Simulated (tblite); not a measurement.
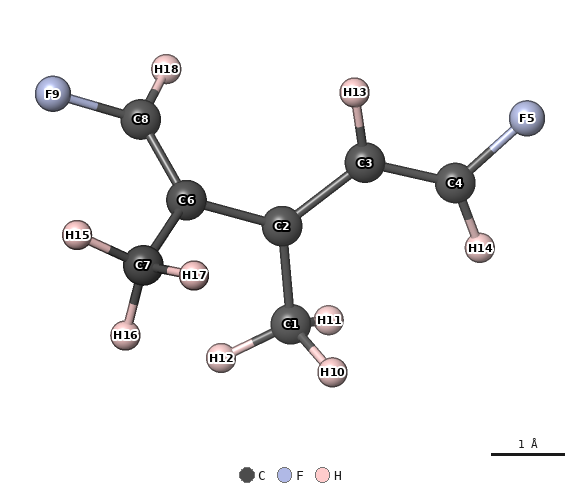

C$_{7}$H$_{9}$F$_{2}$ (multiplicity 2), before the relaxation. The picture is a ball-and-stick view, seen at a tilt.

Level of theory: GFN2-xTB geometry optimisation, gas phase (tblite 0.8.0).

```xyz
18

C    -1.1994   -0.9480   -0.7146
C    -0.3473    0.0472    0.0116
C    -0.8665    1.3514    0.3596
C    -2.1021    1.8127    0.0755
F    -2.4800    3.0453    0.4482
C     1.0177   -0.3774    0.3239
C     1.8916   -0.7806   -0.8339
C     1.4826   -0.3628    1.5895
F     2.7377   -0.7401    1.8990
H    -1.3529   -0.6318   -1.7488
H    -2.1938   -1.0392   -0.2408
H    -0.7759   -1.9530   -0.7196
H    -0.2017    2.0350    0.8792
H    -2.9005    1.2888   -0.4228
H     2.9254   -0.9457   -0.5218
H     1.5264   -1.7085   -1.2760
H     1.9044    0.0035   -1.5921
H     0.9257   -0.0907    2.4723
```

**Where does the relaxation end?**

Over 104 geometry steps the energy falls by 0.302 eV. The atom that moves furthest after the best rigid fit is H18 (1.06 Å). Largest moves by element: H 1.06 Å, F 0.79 Å, C 0.61 Å. Some distances before and after: C2–C6 1.463 → 1.424 Å, C2–C3 1.446 → 1.411 Å, C1–H11 1.105 → 1.086 Å, C6–C8 1.348 → 1.356 Å. Bond angles that change, for instance: C7–C6–C8 121.6° → 118.0°, C1–C2–C6 116.2° → 119.1°, H11–C1–H12 106.0° → 108.2°. Among other motions, groups turn about C2–C6 by about 50°.

Final geometry:

```xyz
18

C    -1.0415   -0.6289   -1.1406
C    -0.3318    0.0745   -0.0260
C    -0.9901    1.1258    0.6461
C    -2.2142    1.6141    0.3540
F    -2.7179    2.6316    1.0752
C     1.0042   -0.3025    0.2913
C     1.7235   -1.2745   -0.6055
C     1.6662    0.1749    1.3744
F     2.9356   -0.1874    1.6360
H    -0.8920   -0.1038   -2.0863
H    -2.1098   -0.6676   -0.9473
H    -0.6815   -1.6460   -1.2618
H    -0.4784    1.6186    1.4584
H    -2.8920    1.3054   -0.4241
H     2.7800   -1.3071   -0.3546
H     1.3186   -2.2786   -0.4848
H     1.6215   -0.9832   -1.6482
H     1.2910    0.8408    2.1320
```

After the run, drawn alike:

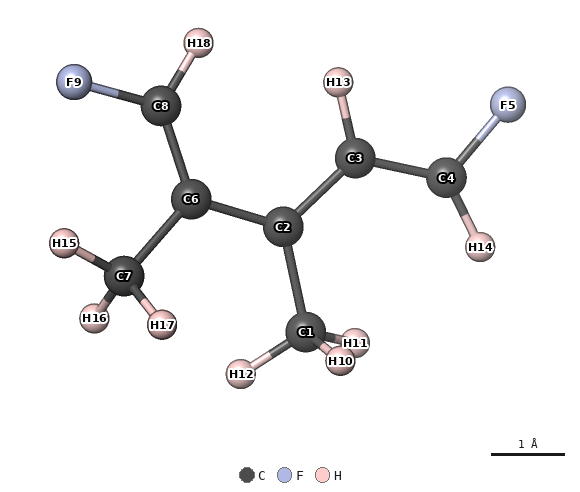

Timing: the GFN2-xTB geometry optimisation behind this (18 atoms in its input) needed 1.1 s on one thread of Arm Neoverse N1, with a peak memory of 0.18 GiB. The host was shared with other jobs, which can slow a run.
